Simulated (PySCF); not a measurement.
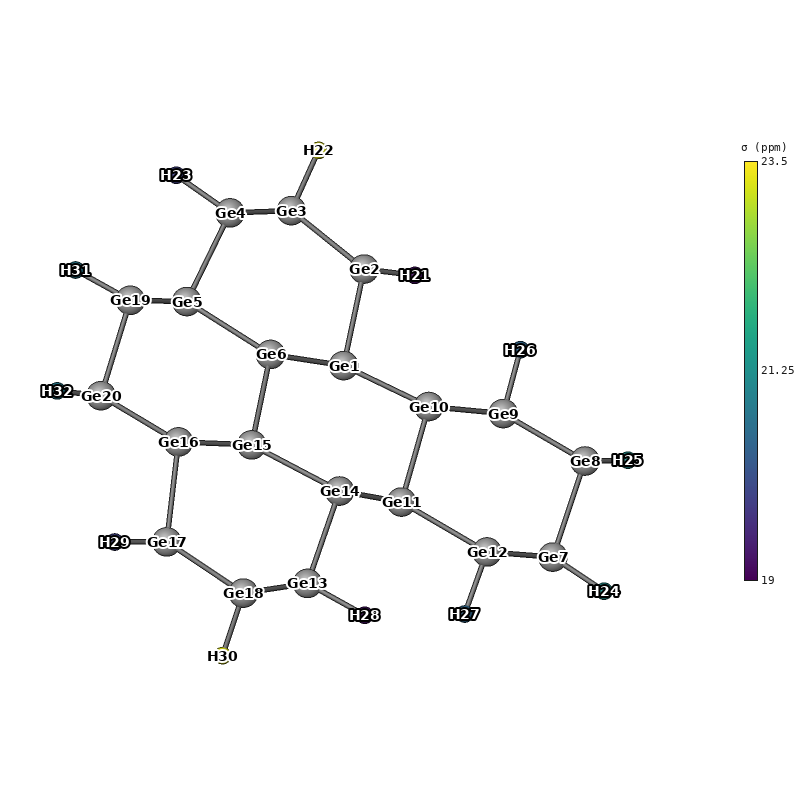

Atoms are coloured by their isotropic NMR shieldings (H only, the others grey). The geometry was computed by an optimisation with GFN2-xTB. No frequency run is at hand to confirm it as a minimum. Method: GIAO B97-D/pcSseg-1 NMR shielding, non-relativistic, gas phase (PySCF 2.14.0).

List the isotropic NMR shieldings of the H atoms.

```csv
atom,σ (ppm)
H21,19.21
H22,23.29
H23,19.87
H24,21.23
H25,21.24
H26,20.51
H27,20.51
H28,19.22
H29,19.88
H30,23.29
H31,20.86
H32,20.86
```

The geometry is semi-empirical. Around Ge such bond lengths and angles can be off by a tenth of an ångström or more and by several degrees, and values that hang on the shape move with them.

Timing: the B97-D/pcSseg-1 NMR shielding run behind this (32 atoms in its input) took 44 s of wall time on 4 threads of Arm Neoverse V1, with a peak memory of 2.2 GiB. The host was shared, so the time is rough.
